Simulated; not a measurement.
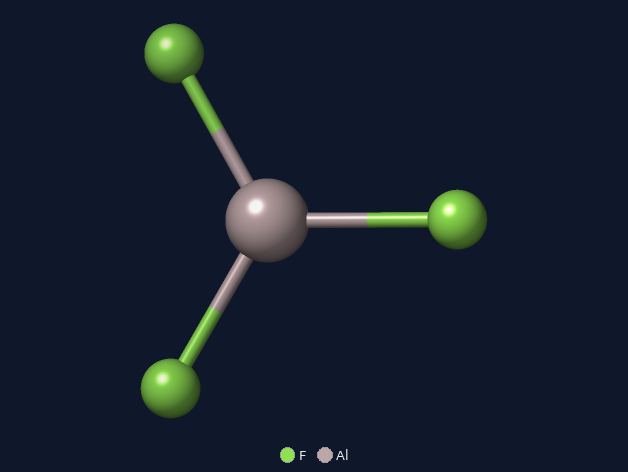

The picture comes from a calculation with the program.

Ball-and-stick drawing of a structure.

### Give the formula.

AlF₃, 4 atoms: 1 aluminium and 3 fluorine.

### Count the bonded pairs by element.

3 Al–F.

### How many atoms are distinct by symmetry?

2: 3 F, 1 Al.

A run of the PBE0-D4/def2-TZVP relaxation behind this (4 atoms in its input) needed 1.9 s of wall time on 4 threads of AMD EPYC 9R45. The host was shared with other jobs. The program was a development build.
